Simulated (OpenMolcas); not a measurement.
## Run report: NClO, excited-state calculation (part 3 of 4)

The same run, continued: NClO (nitrosyl chloride); CASPT2/ANO-RCC-VDZP, DKH2 (OpenMolcas 26.06). The geometry comes from this level: GFN2-xTB.

Geometry of the input (Å):
```
O  0.9954  -0.3260  0.5127
N  0.0059  -0.5514  -0.0561
Cl -1.0013  0.8774  -0.4566
```

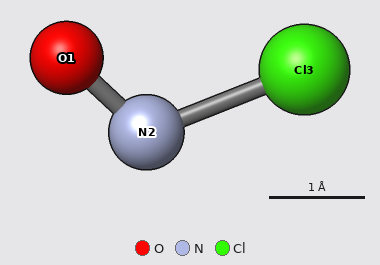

Figure 1. The input geometry (ball-and-stick view, seen on its broad side; atoms are numbered from 1 in the order of the input).

Log, continued:
```
-----------------------------------------------------------------------------------------------------------------------------
   1    -0.009180   -0.004054   -0.044632   -0.074092   -0.013017   -0.101844   -0.081590   -0.042133   -0.370541    0.020823
   2    -0.009409   -0.004207   -0.045302   -0.075102   -0.013174   -0.102379   -0.081967   -0.042383   -0.373923    0.003157
   3    -0.009417   -0.004212   -0.045319   -0.075133   -0.013178   -0.102385   -0.081961   -0.042382   -0.373986    0.000679
   4    -0.009417   -0.004214   -0.045305   -0.075112   -0.013174   -0.102366   -0.081947   -0.042375   -0.373910    0.000125
   5    -0.009417   -0.004214   -0.045305   -0.075111   -0.013174   -0.102366   -0.081947   -0.042375   -0.373908    0.000029
   6    -0.009417   -0.004214   -0.045305   -0.075111   -0.013174   -0.102367   -0.081947   -0.042375   -0.373910    0.000005
   7    -0.009417   -0.004214   -0.045305   -0.075111   -0.013174   -0.102367   -0.081947   -0.042375   -0.373911    0.000001
-----------------------------------------------------------------------------------------------------------------------------

  FINAL CASPT2 RESULT:

      Reference energy:        -590.2775568100
      E2 (Non-variational):      -0.3739104454
      Shift correction:          -0.0021466519
      E2 (Variational):          -0.3760570973
      Total energy:            -590.6536139073
      Residual norm:              0.0000001946
      Reference weight:           0.88469

      Contributions to the CASPT2 correlation energy
      Active & Virtual Only:         -0.1476714248
      One Inactive Excited:          -0.1664758710
      Two Inactive Excited:          -0.0597631496

++ Denominators, etc.
--------------------------------------------------------------------------------------------------------------
 Report on small energy denominators, large coefficients, and large energy contributions.
CASE  SYMM ACTIVE-MIX  NON-ACTIVE INDICES          DENOMINATOR     RHS VALUE       COEFFICIENT     CONTRIBUTION
VJTU     1  Mu1.0006  In1.010                       1.04769180      0.02457986     -0.02644641     -0.00065005
VJTU     1  Mu1.0008  In1.010                       1.16244202      0.05311399     -0.04461460     -0.00236966
VJTU     1  Mu1.0001  In1.011                       0.15160449      0.00032525     -0.00074038     -0.00000024
VJTU     1  Mu1.0002  In1.011                       0.27013914      0.00002756     -0.00001800     -0.00000000
ATVX     1  Mu1.0013  Se1.025                       1.32402665      0.04210830     -0.03064421     -0.00129038
BVATP    1  Mu1.0006  Se1.022 Se1.022               1.85092882      0.04724006     -0.02518995     -0.00118997
BVATP    1  Mu1.0006  Se1.028 Se1.028               2.34095080      0.07460850     -0.03166699     -0.00236263
BVATP    1  Mu1.0006  Se1.029 Se1.029               2.35523802      0.07239475     -0.03050122     -0.00220813
BJATM    1  Mu1.0003  In1.011 Se1.029 Se1.028       2.35211106     -0.13291958      0.05628445     -0.00748131
BJAIP    1  Se1.028 In1.011 Se1.028 In1.011         2.34891872      0.06651643     -0.02832148     -0.00188384
BJAIP    1  Se1.029 In1.011 Se1.029 In1.011         2.36320594      0.06788663     -0.02863881     -0.00194419
--

   (Skipping property calculation,
    use PROP keyword to activate)
--

++ CASPT2 computation for group   3

********************************************************************************
 Multi-State initialization phase begins for group   3
--------------------------------------------------------------------------------
********************************************************************************
 Compute H0 matrices for state    3
--------------------------------------------------------------------------------
--------------------------------------------------------------------------------
 H0 matrices have been computed.

********************************************************************************
  CASPT2 EQUATION SOLUTION
--------------------------------------------------------------------------------

  Total nr of CASPT2 parameters:
   Before reduction:       86330
   After  reduction:       85974

 Variance of |WF0>:       1.3083716724

 The contributions to the second order correlation energy in atomic units.
-----------------------------------------------------------------------------------------------------------------------------
  IT.      VJTU        VJTI        ATVX        AIVX        VJAI        BVAT        BJAT        BJAI        TOTAL       RNORM
-----------------------------------------------------------------------------------------------------------------------------
   1    -0.004409   -0.003845   -0.052570   -0.074876   -0.013421   -0.103176   -0.081197   -0.042076   -0.375569    0.020598
   2    -0.004534   -0.004004   -0.053274   -0.075855   -0.013551   -0.103818   -0.081636   -0.042330   -0.379002    0.003207
   3    -0.004539   -0.004010   -0.053304   -0.075886   -0.013554   -0.103844   -0.081641   -0.042333   -0.379112    0.000711
   4    -0.004538   -0.004014   -0.053288   -0.075865   -0.013551   -0.103822   -0.081625   -0.042326   -0.379028    0.000140
   5    -0.004537   -0.004014   -0.053287   -0.075864   -0.013551   -0.103821   -0.081625   -0.042326   -0.379024    0.000033
   6    -0.004537   -0.004014   -0.053287   -0.075865   -0.013551   -0.103822   -0.081626   -0.042326   -0.379027    0.000006
   7    -0.004537   -0.004014   -0.053287   -0.075865   -0.013551   -0.103822   -0.081626   -0.042326   -0.379027    0.000001
-----------------------------------------------------------------------------------------------------------------------------

  FINAL CASPT2 RESULT:

      Reference energy:        -590.2022427985
      E2 (Non-variational):      -0.3790272223
      Shift correction:          -0.0026702221
      E2 (Variational):          -0.3816974444
      Total energy:            -590.5839402429
      Residual norm:              0.0000002546
      Reference weight:           0.87965

      Contributions to the CASPT2 correlation energy
      Active & Virtual Only:         -0.1571088216
      One Inactive Excited:          -0.1620275778
      Two Inactive Excited:          -0.0598908229

++ Denominators, etc.
--------------------------------------------------------------------------------------------------------------
 Report on small energy denominators, large coefficients, and large energy contributions.
CASE  SYMM ACTIVE-MIX  NON-ACTIVE INDICES          DENOMINATOR     RHS VALUE       COEFFICIENT     CONTRIBUTION
VJTU     1  Mu1.0001  In1.011                       0.04577104     -0.00015040      0.00017634     -0.00000003
ATVX     1  Mu1.0002  Se1.021                       0.40735664      0.01448803     -0.02843703     -0.00041200
ATVX     1  Mu1.0001  Se1.022                       0.35705316     -0.01369265      0.02832662     -0.00038787
ATVX     1  Mu1.0004  Se1.022                       0.69248233     -0.02696716      0.03493512     -0.00094210
ATVX     1  Mu1.0002  Se1.023                       0.48029791      0.01736026     -0.03084347     -0.00053545
ATVX     1  Mu1.0002  Se1.024                       0.51700350     -0.01804188      0.03068425     -0.00055360
ATVX     1  Mu1.0015  Se1.025                       1.24655209      0.03716736     -0.02835041     -0.00105371
ATVX     1  Mu1.0013  Se1.030                       1.32411146     -0.03499394      0.02503876     -0.00087621
AIVX     1  Mu1.0004  In1.009 Se1.027               1.86443779      0.04794345     -0.02537570     -0.00121660
AIVX     1  Mu1.0004  In1.009 Se1.029               1.91157350      0.05557741     -0.02895348     -0.00160916
VJAIP    1  Mu1.0001  Se1.028 In1.011 In1.009       2.05224045      0.06208587     -0.03009257     -0.00186832
BJATM    1  Mu1.0003  In1.011 Se1.028 Se1.026       2.29441708      0.07433224     -0.03241959     -0.00240982
BJATM    1  Mu1.0003  In1.011 Se1.029 Se1.028       2.34449841      0.06775667     -0.02879870     -0.00195130
BJAIP    1  Se1.026 In1.011 Se1.026 In1.011         2.29371060      0.05921413     -0.02618069     -0.00155027
BJAIP    1  Se1.028 In1.011 Se1.028 In1.011         2.34442836      0.06589382     -0.02813834     -0.00185414
--

   (Skipping property calculation,
    use PROP keyword to activate)
--

  Total CASPT2 energies:
::    CASPT2 Root  1     Total energy:   -590.75945278
::    CASPT2 Root  2     Total energy:   -590.65361391
::    CASPT2 Root  3     Total energy:   -590.58394024

++ Multi-State CASPT2 section:
********************************************************************************
  MULTI-STATE CASPT2 SECTION
--------------------------------------------------------------------------------

  Output diagonal energies have been shifted. Add    590.00000000000000

  Effective Hamiltonian matrix (Symmetric):

                1               2               3
   1     -1180.75945278
   2        -0.00000051  -1180.65361391
   3         0.00190162     -0.00004084  -1180.58394024

       Total MS-CASPT2 energies:
::    MS-CASPT2 Root  1     Total energy:   -590.75947338
::    MS-CASPT2 Root  2     Total energy:   -590.65361393
::    MS-CASPT2 Root  3     Total energy:   -590.58391962

       Eigenvectors:
            0.99994132      0.00000568      0.01083275
            0.00000067      0.99999983     -0.00058597
           -0.01083275      0.00058594      0.99994115

--

  THE ORIGINAL CI ARRAYS ARE NOW MIXED AS LINEAR
  COMBINATIONS, GIVEN BY THE EIGENVECTORS.
  A NEW JOBIPH FILE NAMED 'JOBMIX' IS PREPARED.
********************************************************************************

++ Mixed CI coefficients:
  The CI coefficients for the MIXED state nr.   1
--------------------------------------------------------------------------------
 CI COEFFICIENTS LARGER THAN  5.00E-02
  Occupation of active orbitals, and spin coupling
  of open shells. (u,d: Spin up or down).
  SGUGA info is (Midvert:IsyUp:UpperWalk/LowerWalk)
        Conf  SGUGA info        Occupation    Coefficient         Weight
           1  ( 1:1:   1/   1)   22222000        0.917824       0.842400
           4  ( 1:1:   4/   1)   2222u0d0       -0.208925       0.043650
           6  ( 1:1:   6/   1)   22220020       -0.117554       0.013819
          11  ( 2:1:   1/   1)   222u2d00        0.083443       0.006963
          14  ( 2:1:   4/   1)   222udud0        0.066751       0.004456
          15  ( 2:1:   5/   1)   222uudd0       -0.094001       0.008836
          33  ( 2:1:   3/   2)   22u220d0       -0.065892       0.004342
          37  ( 2:1:   7/   2)   22u2d020       -0.053561       0.002869
          51  ( 2:1:   1/   3)   2u222d00        0.087720       0.007695
         174  ( 3:1:   4/   5)   22022020       -0.060358       0.003643
         192  ( 3:1:   2/   6)   2ud22ud0        0.062846       0.003950
         231  ( 3:1:   1/   8)   20222200       -0.133779       0.017897
         257  ( 3:1:   7/   9)   ud222u0d       -0.064107       0.004110
         285  ( 3:1:  15/  10)   02222002       -0.060927       0.003712
         336  ( 4:1:   1/   4)   2uu22dd0       -0.055330       0.003061
         369  ( 4:1:   4/   6)   uu222d0d       -0.058394       0.003410

  The CI coefficients for the MIXED state nr.   2
--------------------------------------------------------------------------------
 CI COEFFICIENTS LARGER THAN  5.00E-02
  Occupation of active orbitals, and spin coupling
  of open shells. (u,d: Spin up or down).
  SGUGA info is (Midvert:IsyUp:UpperWalk/LowerWalk)
        Conf  SGUGA info        Occupation    Coefficient         Weight
           2  ( 1:1:   2/   1)   2222ud00        0.953622       0.909394
          34  ( 2:1:   4/   2)   22u2dud0        0.150378       0.022613
          35  ( 2:1:   5/   2)   22u2udd0       -0.095532       0.009126
          52  ( 2:1:   2/   3)   2u22d200       -0.080806       0.006530
         111  ( 3:1:   1/   2)   22ud2200       -0.052719       0.002779
         175  ( 3:1:   5/   5)   2202ud20       -0.097582       0.009522
         191  ( 3:1:   1/   6)   2ud22200        0.086984       0.007566
         193  ( 3:1:   3/   6)   2ud2u2d0        0.079316       0.006291
         220  ( 3:1:  10/   7)   u2d2udud        0.053047       0.002814
         286  ( 3:1:  16/  10)   0222ud02       -0.064804       0.004200

  The CI coefficients for the MIXED state nr.   3
--------------------------------------------------------------------------------
 CI COEFFICIENTS LARGER THAN  5.00E-02
  Occupation of active orbitals, and spin coupling
  of open shells. (u,d: Spin up or down).
  SGUGA info is (Midvert:IsyUp:UpperWalk/LowerWalk)
        Conf  SGUGA info        Occupation    Coefficient         Weight
           4  ( 1:1:   4/   1)   2222u0d0       -0.337443       0.113868
          11  ( 2:1:   1/   1)   222u2d00       -0.870437       0.757661
          14  ( 2:1:   4/   1)   222udud0       -0.139234       0.019386
          15  ( 2:1:   5/   1)   222uudd0        0.169389       0.028693
          37  ( 2:1:   7/   2)   22u2d020       -0.079414       0.006307
          55  ( 2:1:   5/   3)   2u22udd0        0.061793       0.003818
          91  ( 3:1:   1/   1)   22202200        0.117754       0.013866
         133  ( 3:1:   3/   3)   2u2du2d0       -0.052565       0.002763
         231  ( 3:1:   1/   8)   20222200       -0.072092       0.005197
         233  ( 3:1:   3/   8)   2022u2d0       -0.054321       0.002951
         442  ( 5:1:   2/   4)   220u2d20        0.081939       0.006714
         461  ( 5:1:   1/   5)   2udu22d0       -0.060086       0.003610
         485  ( 5:1:   5/   6)   u2du2dud       -0.053137       0.002824
         553  ( 5:1:  13/   9)   022u2d02        0.057810       0.003342
         561  ( 5:1:   1/  10)   2uud22d0        0.068978       0.004758

--

--- Stop Module: caspt2 /rc=_RC_ALL_IS_WELL_ ---
--- Module caspt2 spent 3 seconds ---

--- Start Module: rassi ---

                                               &RASSI

                       available to each process: 1.9 GB of memory, 1 thread

      ********************************************************************************
      *                             General data section                             *
      ********************************************************************************

   Specific data for JOBIPH file JOBMIX
   -------------------------------------

   Header from SEWARD:

   CASSCF title (first line only):
       (No title given)

  STATE IRREP:                1
  SPIN MULTIPLICITY:          1
  ACTIVE ELECTRONS:          10
  MAX RAS1 HOLES:             0
  MAX RAS3 ELECTRONS:         0
  NR OF CONFIG:            1176
 ###############################################################################
 ###    WARNING: EJOB used when HEFF is available, possible                  ###
 ###    extra interaction between states is ignored!                         ###
 ###############################################################################

   The following data are common to all the states:
   ------------------------------------------------
   (note: frozen counts as inactive, deleted as secondary)

      Nr of irreps: 1

                 Total     No./Irrep
      Irrep                  1
                             a

      INACTIVE      11      11
      ACTIVE         8       8
      SECONDARY     27      27
      BASIS         46      46

      RAS1           0       0
      RAS2           8       8
      RAS3           0       0

        MATRIX ELEMENTS WILL BE COMPUTED FOR THE FOLLOWING ONE-ELECTRON OPERATORS, UNLESS ZERO BY SYMMETRY.
   (Herm=Hermitian, Anti=Antihermitian, Sing=Singlet operator, Trip=Triplet operator)
     MLTPL  0   1 (HERMSING)     MLTPL  1   1 (HERMSING)     MLTPL  1   2 (HERMSING)
     MLTPL  1   3 (HERMSING)     MLTPL  2   1 (HERMSING)     MLTPL  2   2 (HERMSING)
     MLTPL  2   3 (HERMSING)     MLTPL  2   4 (HERMSING)     MLTPL  2   5 (HERMSING)
     MLTPL  2   6 (HERMSING)     VELOCITY   1 (ANTISING)     VELOCITY   2 (ANTISING)
     VELOCITY   3 (ANTISING)     ANGMOM     1 (ANTISING)     ANGMOM     2 (ANTISING)
     ANGMOM     3 (ANTISING)     MLTPV  2   1 (ANTISING)     MLTPV  2   2 (ANTISING)
     MLTPV  2   3 (ANTISING)     MLTPV  2   4 (ANTISING)     MLTPV  2   5 (ANTISING)
     MLTPV  2   6 (ANTISING)

       EIGENSTATES OF A SPIN-FREE HAMILTONIAN WILL BE COMPUTED BASED ON:
```

Cost: the OpenMolcas run behind this (3 atoms in its input) needed 8.7 s on one thread of Arm Neoverse V1. Command: `pymolcas step3.input > step3.log`. The host was shared with other jobs.
